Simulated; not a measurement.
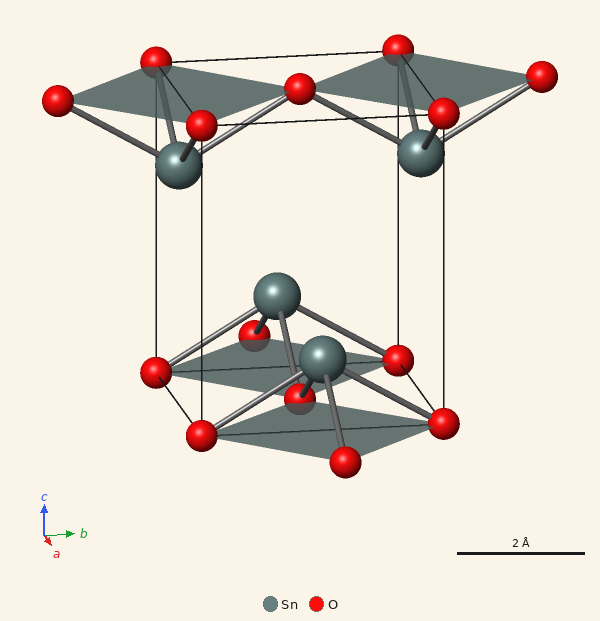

The starting structure (polyhedral view of the cell of the calculation, seen slightly off an axis; polyhedra are completed across the faces of the cell).

# Run report: SnO, geometry relaxation (part 1 of 2)

System: SnO (4 atoms in the cell).
Method: DFT PBE, scalar-relativistic, plane waves, PAW, no spin polarisation.

The structure was made by a generator, so it may or may not be a known phase.

### The program's output
```
Engine: dft, x86_64-unknown-linux-gnu
Pseudopotentials: kind: paw
Pseudopotential: Sn, paw, valence charge 14, recommended cutoff 420 eV (normal), Sn.paw
Pseudopotential: O, paw, valence charge 6, recommended cutoff 420 eV (normal), O.paw
Functional definition: PBE
  parameter kappa = 0.804
  parameter beta = 0.06672455060314922
  exchange = pbe_x(kappa = kappa, mu = beta*pi^2/3)
  correlation = pbe_c(beta = beta)
Crystal: 4 atoms, lattice volume = 75.844 Å³
Basis set: ecut = 420 eV, 1513 PW (Γ), exchange–correlation on 54×54×72 points (8 copies of the dense FFT grid, shifted against one another)
Bands: 24, of which v1, the nominal top of the filled ones, is band 20 counted from 1 (19 counted from 0)
Symmetry: 8 space group operations
Space group: Pmmn (ITA 59), of the structure as read, at distance tolerance 4.2e-5 Å
k-points: 180 of 800
Non-local potential: Sn, projectors of the file, l = 0: 2, l = 1: 2, l = 2: 2, l = 3: 2
Non-local potential: O, projectors of the file, l = 0: 2, l = 1: 2, l = 2: 1
PAW form: soft (Blöchl's): semilocal exchange-correlation on the pseudo side does not see the compensation charge
PAW one-centre angular grid: Sn, 590 points (default); XC on 64 Gauss nodes
PAW one-centre angular grid: O, 110 points (default); XC on 64 Gauss nodes
Initial density: superposition of atomic densities (neutral atoms: chi_scale 0, normalization atom), corrected by the library's trained network
Initial wavefunctions: pseudopotential atomic-orbital guess
Functional: x = pbe(κ = 0.804, μ = 0.2195149727645171), c = pbe(β = 0.06672455060314922)
SCF iter   1: F=—  HF=-13183.405035 eV  |F-HF|=—  |Δ(HF+E_count)|=         —  Δρ=1.29e-3  dr2=1.01e-3  ethr=1.77e-3  ⟨swp⟩=5.0  Hψ=17185  notcnv=0  defer=347
preconditioner: auto → Resta (q_TF=auto, 2.452 Å⁻¹)  ε∞=3.3  [insulator: Δε(μ)=0.504 eV  Ē_g=17.867 eV  n_scr=18 (ndim 8)  ℏωp=27.0 eV  f_vac=0.033  ε∞_Penn≈3.3]
SCF iter   2: F=—  HF=-13183.404748 eV  |F-HF|=—  |Δ(HF+E_count)|=   2.88e-4  Δρ=8.24e-4  dr2=3.44e-4  ethr=2.52e-6  ⟨swp⟩=2.2  Hψ=9788  notcnv=0  defer=360
SCF iter   3: F=—  HF=-13183.405216 eV  |F-HF|=—  |Δ(HF+E_count)|=   4.68e-4  Δρ=4.06e-4  dr2=1.08e-4  ethr=8.61e-7  ⟨swp⟩=3.0  Hψ=8231  notcnv=0  defer=360
SCF iter   4: F=—  HF=-13183.405228 eV  |F-HF|=—  |Δ(HF+E_count)|=   1.23e-5  Δρ=1.06e-4  dr2=1.17e-5  ethr=2.69e-7  ⟨swp⟩=2.0  Hψ=6112  notcnv=0  defer=194
SCF iter   5: F=—  HF=-13183.405190 eV  |F-HF|=—  |Δ(HF+E_count)|=   3.75e-5  Δρ=6.57e-5  dr2=2.81e-6  ethr=2.92e-8  ⟨swp⟩=2.0  Hψ=7920  notcnv=0  defer=9
SCF iter   6: F=—  HF=-13183.405190 eV  |F-HF|=—  |Δ(HF+E_count)|=   1.71e-7  Δρ=2.81e-5  dr2=5.98e-7  ethr=7.04e-9  ⟨swp⟩=2.9  Hψ=7819  notcnv=0  defer=9
SCF iter   7: F=-13183.405190 eV  HF=-13183.405190 eV  |F-HF|=6.59e-8  |Δ(HF+E_count)|=   4.87e-8  Δρ=9.99e-6  dr2=7.95e-8  ethr=2.50e-10  ⟨swp⟩=6.2  Hψ=23796  notcnv=0
SCF 1 converged in 7 iterations: F = -13183.405190 eV  dr2 = 7.95e-8
  greatest PAW one-centre occupation: 0.993 electrons in one spin orbital (limit 2), on the Sn atom at site 1 (counted from 0), in its partial waves of l = 2
relax step   1: F+E_penalty+E_count = -13183.40519022 eV  Δ(F+E_penalty+E_count) = +0.000e0 eV  max|allowed force component| = 6.875e-4 eV/Å  Δτ_max = 0.0000 Å  P = +0.009 GPa  Ω = 75.844 Å³  (7 SCF iters, dr2 threshold 1.00e-7 eV, accepted)
Crystal: 4 atoms, lattice volume = 75.884 Å³
Initial density: handed on by an earlier stage of this run
Initial wavefunctions: those handed on with the density
iter 1 solved again at ethr=7.78e-9 eV; its pass at ethr=3.10e-3 eV (dr2=3.11e-6 eV) is discarded
SCF iter   1: F=—  HF=-13183.405138 eV  |F-HF|=—  |Δ(HF+E_count)|=         —  Δρ=6.74e-5  dr2=2.80e-6  ethr=7.78e-9  ⟨swp⟩=3.0  Hψ=20676  notcnv=0  defer=21
preconditioner: auto → Resta (q_TF=auto, 2.452 Å⁻¹)  ε∞=3.3  [insulator: Δε(μ)=0.503 eV  Ē_g=17.878 eV  n_scr=18 (ndim 8)  ℏωp=27.0 eV  f_vac=0.032  ε∞_Penn≈3.3]
SCF iter   2: F=—  HF=-13183.405099 eV  |F-HF|=—  |Δ(HF+E_count)|=   3.89e-5  Δρ=3.41e-5  dr2=5.53e-7  ethr=6.99e-9  ⟨swp⟩=2.7  Hψ=7260  notcnv=0  defer=20
SCF iter   3: F=—  HF=-13183.405099 eV  |F-HF|=—  |Δ(HF+E_count)|=   4.61e-8  Δρ=1.84e-5  dr2=2.13e-7  ethr=1.38e-9  ⟨swp⟩=2.0  Hψ=5790  notcnv=0  defer=20
SCF iter   4: F=—  HF=-13183.405099 eV  |F-HF|=—  |Δ(HF+E_count)|=  9.57e-10  Δρ=3.49e-6  dr2=9.13e-9  ethr=5.32e-10  ⟨swp⟩=2.0  Hψ=5502  notcnv=0  defer=20
SCF iter   5: F=-13183.405099 eV  HF=-13183.405099 eV  |F-HF|=3.17e-10  |Δ(HF+E_count)|=   4.22e-9  Δρ=8.53e-7  dr2=4.40e-10  ethr=6.80e-12  ⟨swp⟩=7.6  Hψ=21419  notcnv=0
SCF 2 converged in 5 iterations: F = -13183.405099 eV  dr2 = 4.40e-10
relax step   2: F+E_penalty+E_count = -13183.40509907 eV  Δ(F+E_penalty+E_count) = +9.115e-5 eV  max|allowed force component| = 1.551e-3 eV/Å  Δτ_max = 0.0007 Å  P = +0.002 GPa  Ω = 75.884 Å³  energy of the carried Pulay correction = -1.016e-4 eV  (5 SCF iters, dr2 threshold 2.72e-9 eV, accepted)
Crystal: 4 atoms, lattice volume = 75.993 Å³
iter 1 solved again at ethr=1.04e-7 eV; its pass at ethr=3.10e-3 eV (dr2=4.16e-5 eV) is discarded
SCF iter   1: F=—  HF=-13183.404760 eV  |F-HF|=—  |Δ(HF+E_count)|=         —  Δρ=2.80e-4  dr2=3.32e-5  ethr=1.04e-7  ⟨swp⟩=3.0  Hψ=21266  notcnv=0  defer=360
preconditioner: auto → Resta (q_TF=auto, 2.452 Å⁻¹)  ε∞=3.3  [insulator: Δε(μ)=0.496 eV  Ē_g=17.868 eV  n_scr=18 (ndim 8)  ℏωp=26.9 eV  f_vac=0.032  ε∞_Penn≈3.3]
SCF iter   2: F=—  HF=-13183.404720 eV  |F-HF|=—  |Δ(HF+E_count)|=   3.96e-5  Δρ=1.51e-4  dr2=1.22e-5  ethr=8.31e-8  ⟨swp⟩=1.0  Hψ=4320  notcnv=0  defer=68
SCF iter   3: F=—  HF=-13183.404723 eV  |F-HF|=—  |Δ(HF+E_count)|=   2.37e-6  Δρ=7.59e-5  dr2=3.85e-6  ethr=3.04e-8  ⟨swp⟩=2.0  Hψ=5579  notcnv=0  defer=44
SCF iter   4: F=—  HF=-13183.404721 eV  |F-HF|=—  |Δ(HF+E_count)|=   1.38e-6  Δρ=1.44e-5  dr2=1.07e-7  ethr=9.62e-9  ⟨swp⟩=2.0  Hψ=6033  notcnv=0  defer=12
SCF iter   5: F=—  HF=-13183.404721 eV  |F-HF|=—  |Δ(HF+E_count)|=   8.24e-8  Δρ=4.15e-6  dr2=1.01e-8  ethr=2.69e-10  ⟨swp⟩=2.0  Hψ=5901  notcnv=0  defer=13
SCF iter   6: F=-13183.404721 eV  HF=-13183.404721 eV  |F-HF|=1.09e-9  |Δ(HF+E_count)|=   1.48e-8  Δρ=8.72e-7  dr2=5.07e-10  ethr=5.79e-12  ⟨swp⟩=7.0  Hψ=21417  notcnv=0
SCF 3 converged in 6 iterations: F = -13183.404721 eV  dr2 = 5.07e-10
relax step   3: F+E_penalty+E_count = -13183.40472138 eV  Δ(F+E_penalty+E_count) = +3.777e-4 eV  max|allowed force component| = 4.289e-2 eV/Å  Δτ_max = 0.0029 Å  P = -0.142 GPa  Ω = 75.993 Å³  energy of the carried Pulay correction = -3.777e-4 eV  (6 SCF iters, dr2 threshold 2.32e-9 eV, rejected (line search))
Crystal: 4 atoms, lattice volume = 75.918 Å³
iter 1 solved again at ethr=7.10e-8 eV; its pass at ethr=3.10e-3 eV (dr2=2.84e-5 eV) is discarded
SCF iter   1: F=—  HF=-13183.405073 eV  |F-HF|=—  |Δ(HF+E_count)|=         —  Δρ=2.40e-4  dr2=2.49e-5  ethr=7.10e-8  ⟨swp⟩=3.0  Hψ=21137  notcnv=0  defer=336
preconditioner: auto → Resta (q_TF=auto, 2.452 Å⁻¹)  ε∞=3.3  [insulator: Δε(μ)=0.507 eV  Ē_g=17.878 eV  n_scr=18 (ndim 8)  ℏωp=27.0 eV  f_vac=0.033  ε∞_Penn≈3.3]
SCF iter   2: F=—  HF=-13183.405031 eV  |F-HF|=—  |Δ(HF+E_count)|=   4.26e-5  Δρ=1.16e-4  dr2=8.45e-6  ethr=6.23e-8  ⟨swp⟩=2.2  Hψ=7848  notcnv=0  defer=37
SCF iter   3: F=—  HF=-13183.405033 eV  |F-HF|=—  |Δ(HF+E_count)|=   1.71e-6  Δρ=7.51e-5  dr2=3.51e-6  ethr=2.11e-8  ⟨swp⟩=2.0  Hψ=5581  notcnv=0  defer=25
SCF iter   4: F=—  HF=-13183.405031 eV  |F-HF|=—  |Δ(HF+E_count)|=   1.85e-6  Δρ=1.32e-5  dr2=1.01e-7  ethr=8.78e-9  ⟨swp⟩=2.0  Hψ=6062  notcnv=0  defer=7
SCF iter   5: F=—  HF=-13183.405031 eV  |F-HF|=—  |Δ(HF+E_count)|=   6.16e-8  Δρ=3.97e-6  dr2=1.01e-8  ethr=2.52e-10  ⟨swp⟩=2.0  Hψ=5682  notcnv=0  defer=7
SCF iter   6: F=—  HF=-13183.405031 eV  |F-HF|=—  |Δ(HF+E_count)|=   1.48e-8  Δρ=6.46e-7  dr2=3.46e-10  ethr=2.52e-11  ⟨swp⟩=2.1  Hψ=6071  notcnv=0  defer=7
SCF iter   7: F=—  HF=-13183.405031 eV  |F-HF|=—  |Δ(HF+E_count)|=  8.08e-10  Δρ=1.26e-7  dr2=1.50e-11  ethr=1.00e-12  ⟨swp⟩=2.0  Hψ=6018  notcnv=0  defer=7
SCF iter   8: F=-13183.405031 eV  HF=-13183.405031 eV  |F-HF|=1.82e-12  |Δ(HF+E_count)|=  2.73e-11  Δρ=3.92e-8  dr2=1.13e-12  ethr=1.00e-12  ⟨swp⟩=7.8  Hψ=24517  notcnv=0
SCF 4 converged in 8 iterations: F = -13183.405031 eV  dr2 = 1.13e-12
relax step   4: F+E_penalty+E_count = -13183.40503079 eV  Δ(F+E_penalty+E_count) = +6.828e-5 eV  max|allowed force component| = 3.834e-3 eV/Å  Δτ_max = 0.0016 Å  P = +0.006 GPa  Ω = 75.918 Å³  energy of the carried Pulay correction = -1.877e-4 eV  (8 SCF iters, accepted)
Crystal: 4 atoms, lattice volume = 75.894 Å³
iter 1 solved again at ethr=3.63e-8 eV; its pass at ethr=3.10e-3 eV (dr2=1.45e-5 eV) is discarded
SCF iter   1: F=—  HF=-13183.405116 eV  |F-HF|=—  |Δ(HF+E_count)|=         —  Δρ=1.84e-4  dr2=1.41e-5  ethr=3.63e-8  ⟨swp⟩=3.0  Hψ=20429  notcnv=0  defer=289
preconditioner: auto → Resta (q_TF=auto, 2.452 Å⁻¹)  ε∞=3.3  [insulator: Δε(μ)=0.495 eV  Ē_g=17.873 eV  n_scr=18 (ndim 8)  ℏωp=27.0 eV  f_vac=0.032  ε∞_Penn≈3.3]
SCF iter   2: F=—  HF=-13183.405075 eV  |F-HF|=—  |Δ(HF+E_count)|=   4.11e-5  Δρ=8.67e-5  dr2=3.32e-6  ethr=3.51e-8  ⟨swp⟩=2.9  Hψ=7977  notcnv=0  defer=25
SCF iter   3: F=—  HF=-13183.405074 eV  |F-HF|=—  |Δ(HF+E_count)|=   7.99e-7  Δρ=4.71e-5  dr2=1.26e-6  ethr=8.31e-9  ⟨swp⟩=2.0  Hψ=5703  notcnv=0  defer=8
SCF iter   4: F=—  HF=-13183.405074 eV  |F-HF|=—  |Δ(HF+E_count)|=   1.34e-7  Δρ=9.40e-6  dr2=7.52e-8  ethr=3.15e-9  ⟨swp⟩=2.0  Hψ=5936  notcnv=0  defer=8
SCF iter   5: F=—  HF=-13183.405074 eV  |F-HF|=—  |Δ(HF+E_count)|=   1.72e-8  Δρ=2.62e-6  dr2=4.55e-9  ethr=1.88e-10  ⟨swp⟩=2.0  Hψ=5623  notcnv=0  defer=8
SCF iter   6: F=-13183.405074 eV  HF=-13183.405074 eV  |F-HF|=2.95e-10  |Δ(HF+E_count)|=   4.57e-9  Δρ=5.16e-7  dr2=2.47e-10  ethr=2.30e-12  ⟨swp⟩=7.4  Hψ=22586  notcnv=0
SCF 5 converged in 6 iterations: F = -13183.405074 eV  dr2 = 2.47e-10
relax step   5: F+E_penalty+E_count = -13183.40507421 eV  Δ(F+E_penalty+E_count) = -4.342e-5 eV  max|allowed force component| = 2.050e-2 eV/Å  Δτ_max = 0.0016 Å  P = -0.050 GPa  Ω = 75.894 Å³  energy of the carried Pulay correction = -1.247e-4 eV  (6 SCF iters, dr2 threshold 9.19e-10 eV, rejected (line search))
Crystal: 4 atoms, lattice volume = 75.905 Å³
iter 1 solved again at ethr=1.99e-8 eV; its pass at ethr=3.10e-3 eV (dr2=7.96e-6 eV) is discarded
SCF iter   1: F=—  HF=-13183.405110 eV  |F-HF|=—  |Δ(HF+E_count)|=         —  Δρ=1.41e-4  dr2=8.23e-6  ethr=1.99e-8  ⟨swp⟩=2.1  Hψ=19479  notcnv=0  defer=105
preconditioner: auto → Resta (q_TF=auto, 2.452 Å⁻¹)  ε∞=3.3  [insulator: Δε(μ)=0.506 eV  Ē_g=17.878 eV  n_scr=18 (ndim 8)  ℏωp=27.0 eV  f_vac=0.032  ε∞_Penn≈3.3]
SCF iter   2: F=—  HF=-13183.405070 eV  |F-HF|=—  |Δ(HF+E_count)|=   4.07e-5  Δρ=6.35e-5  dr2=1.87e-6  ethr=1.99e-8  ⟨swp⟩=2.9  Hψ=7872  notcnv=0  defer=12
SCF iter   3: F=—  HF=-13183.405068 eV  |F-HF|=—  |Δ(HF+E_count)|=   1.16e-6  Δρ=3.50e-5  dr2=6.82e-7  ethr=4.68e-9  ⟨swp⟩=2.1  Hψ=5840  notcnv=0  defer=9
SCF iter   4: F=—  HF=-13183.405068 eV  |F-HF|=—  |Δ(HF+E_count)|=   9.25e-8  Δρ=7.02e-6  dr2=4.65e-8  ethr=1.71e-9  ⟨swp⟩=2.0  Hψ=6034  notcnv=0  defer=9
SCF iter   5: F=—  HF=-13183.405068 eV  |F-HF|=—  |Δ(HF+E_count)|=   8.57e-9  Δρ=2.06e-6  dr2=2.96e-9  ethr=1.16e-10  ⟨swp⟩=2.0  Hψ=5644  notcnv=0  defer=9
SCF iter   6: F=—  HF=-13183.405068 eV  |F-HF|=—  |Δ(HF+E_count)|=   2.80e-9  Δρ=3.80e-7  dr2=1.41e-10  ethr=7.41e-12  ⟨swp⟩=2.3  Hψ=6896  notcnv=0  defer=9
SCF iter   7: F=—  HF=-13183.405068 eV  |F-HF|=—  |Δ(HF+E_count)|=  2.13e-10  Δρ=7.55e-8  dr2=6.00e-12  ethr=1.00e-12  ⟨swp⟩=2.0  Hψ=5571  notcnv=0  defer=9
SCF iter   8: F=-13183.405068 eV  HF=-13183.405068 eV  |F-HF|=0.00e0  |Δ(HF+E_count)|=  1.27e-11  Δρ=2.62e-8  dr2=5.55e-13  ethr=1.00e-12  ⟨swp⟩=7.9  Hψ=23297  notcnv=0
SCF 6 converged in 8 iterations: F = -13183.405068 eV  dr2 = 5.55e-13
relax step   6: F+E_penalty+E_count = -13183.40506827 eV  Δ(F+E_penalty+E_count) = -3.748e-5 eV  max|allowed force component| = 1.476e-3 eV/Å  Δτ_max = 0.0009 Å  P = +0.002 GPa  Ω = 75.905 Å³  energy of the carried Pulay correction = -1.557e-4 eV  (8 SCF iters, accepted)
Crystal: 4 atoms, lattice volume = 75.892 Å³
iter 1 solved again at ethr=4.09e-9 eV; its pass at ethr=3.10e-3 eV (dr2=1.64e-6 eV) is discarded
SCF iter   1: F=—  HF=-13183.405145 eV  |F-HF|=—  |Δ(HF+E_count)|=         —  Δρ=5.75e-5  dr2=1.32e-6  ethr=4.09e-9  ⟨swp⟩=3.0  Hψ=20880  notcnv=0  defer=11
preconditioner: auto → Resta (q_TF=auto, 2.452 Å⁻¹)  ε∞=3.3  [insulator: Δε(μ)=0.503 eV  Ē_g=17.877 eV  n_scr=18 (ndim 8)  ℏωp=27.0 eV  f_vac=0.032  ε∞_Penn≈3.3]
SCF iter   2: F=—  HF=-13183.405106 eV  |F-HF|=—  |Δ(HF+E_count)|=   3.99e-5  Δρ=3.15e-5  dr2=4.10e-7  ethr=3.30e-9  ⟨swp⟩=1.0  Hψ=4324  notcnv=0  defer=11
SCF iter   3: F=—  HF=-13183.405106 eV  |F-HF|=—  |Δ(HF+E_count)|=   1.53e-7  Δρ=1.62e-5  dr2=1.75e-7  ethr=1.03e-9  ⟨swp⟩=2.0  Hψ=5921  notcnv=0  defer=11
SCF iter   4: F=—  HF=-13183.405106 eV  |F-HF|=—  |Δ(HF+E_count)|=   2.63e-8  Δρ=2.69e-6  dr2=4.80e-9  ethr=4.39e-10  ⟨swp⟩=2.0  Hψ=5890  notcnv=0  defer=11
SCF iter   5: F=—  HF=-13183.405106 eV  |F-HF|=—  |Δ(HF+E_count)|=   1.62e-9  Δρ=7.71e-7  dr2=2.67e-10  ethr=1.20e-11  ⟨swp⟩=2.0  Hψ=5986  notcnv=0  defer=11
SCF iter   6: F=-13183.405106 eV  HF=-13183.405106 eV  |F-HF|=3.82e-11  |Δ(HF+E_count)|=  4.42e-10  Δρ=1.74e-7  dr2=1.92e-11  ethr=1.00e-12  ⟨swp⟩=7.5  Hψ=20906  notcnv=0
SCF 7 converged in 6 iterations: F = -13183.405106 eV  dr2 = 1.92e-11
relax step   7: F+E_penalty+E_count = -13183.40510572 eV  Δ(F+E_penalty+E_count) = -3.745e-5 eV  max|allowed force component| = 4.727e-5 eV/Å  Δτ_max = 0.0009 Å  P = -0.000 GPa  Ω = 75.892 Å³  energy of the carried Pulay correction = -1.206e-4 eV  (6 SCF iters, dr2 threshold 1.36e-10 eV, accepted)
Initial wavefunctions: pseudopotential atomic-orbital guess (no wavefunctions were taken with the density)
iter 1 solved again at ethr=1.22e-7 eV; its pass at ethr=3.10e-3 eV (dr2=4.87e-5 eV) is discarded
SCF iter   1: F=—  HF=-13183.405321 eV  |F-HF|=—  |Δ(HF+E_count)|=         —  Δρ=2.34e-5  dr2=2.73e-8  ethr=1.22e-7  ⟨swp⟩=3.3  Hψ=28516  notcnv=0  defer=357
SCF iter   2: F=—  HF=-13183.405284 eV  |F-HF|=—  |Δ(HF+E_count)|=   3.62e-5  Δρ=1.20e-5  dr2=7.29e-9  ethr=6.83e-11  ⟨swp⟩=3.0  Hψ=8460  notcnv=0  defer=248
SCF iter   3: F=—  HF=-13183.405286 eV  |F-HF|=—  |Δ(HF+E_count)|=   1.23e-6  Δρ=2.58e-6  dr2=4.39e-9  ethr=1.82e-11  ⟨swp⟩=2.0  Hψ=6120  notcnv=0  defer=248
SCF iter   4: F=—  HF=-13183.405286 eV  |F-HF|=—  |Δ(HF+E_count)|=  5.82e-10  Δρ=6.95e-7  dr2=2.44e-10  ethr=1.10e-11  ⟨swp⟩=2.0  Hψ=5367  notcnv=0  defer=248
SCF iter   5: F=—  HF=-13183.405286 eV  |F-HF|=—  |Δ(HF+E_count)|=  1.82e-10  Δρ=1.28e-7  dr2=8.90e-12  ethr=1.00e-12  ⟨swp⟩=2.0  Hψ=5808  notcnv=0  defer=248
SCF iter   6: F=-13183.405286 eV  HF=-13183.405286 eV  |F-HF|=3.64e-12  |Δ(HF+E_count)|=  3.64e-12  Δρ=2.94e-8  dr2=6.19e-13  ethr=1.00e-12  ⟨swp⟩=9.0  Hψ=23641  notcnv=0
SCF 8 converged in 6 iterations: F = -13183.405286 eV  dr2 = 6.19e-13
relax step   8: F+E_penalty+E_count = -13183.40528557 eV  Δ(F+E_penalty+E_count) = -1.799e-4 eV  max|allowed force component| = 1.767e-4 eV/Å  Δτ_max = 0.0000 Å  P = +0.003 GPa  Ω = 75.892 Å³  stress off target by 1.50e-2 GPa  SCF on the basis re-selected at this cell (its energy is not comparable with the rows above)  (6 SCF iters)
basis re-selected at this cell: Δ(F+E_penalty+E_count) = -1.799e-4 eV, ΔP = +0.003 GPa vs the last step (what re-selecting the basis moved, of the pressure what is left beyond the Pulay correction that the steps carried, after the strain that the cell walked since its last selection, with what the two solves' SCF thresholds leave and, on support functions, any second-order correction that the steps lacked; it is no measure of the basis error at this ecutwfc). This SCF's stress stands 1.50e-2 GPa from its target on what of the cell is left free (relax.cell.stress_tol is 1.00e-2 GPa) and its largest allowed force component is 1.77e-4 eV/Å (relax.f_tol is 1.00e-3 eV/Å): not within both, so this SCF does not close the relaxation
iter 1 solved again at ethr=1.57e-8 eV; its pass at ethr=3.10e-3 eV (dr2=6.27e-6 eV) is discarded
```

The PBE cell relaxation behind this (4 atoms in its input) took 86 s (wall time) on one thread of Intel Xeon 6975P-C (Granite Rapids), with a peak memory of 0.55 GiB. Launch command: `dft run input.yaml --threads 1 --pin off --max-ram 2560MiB --backend cpu --events-out ev --progress --plain --runs-dir out`. The host was shared, so the time is rough. The program was a development build.
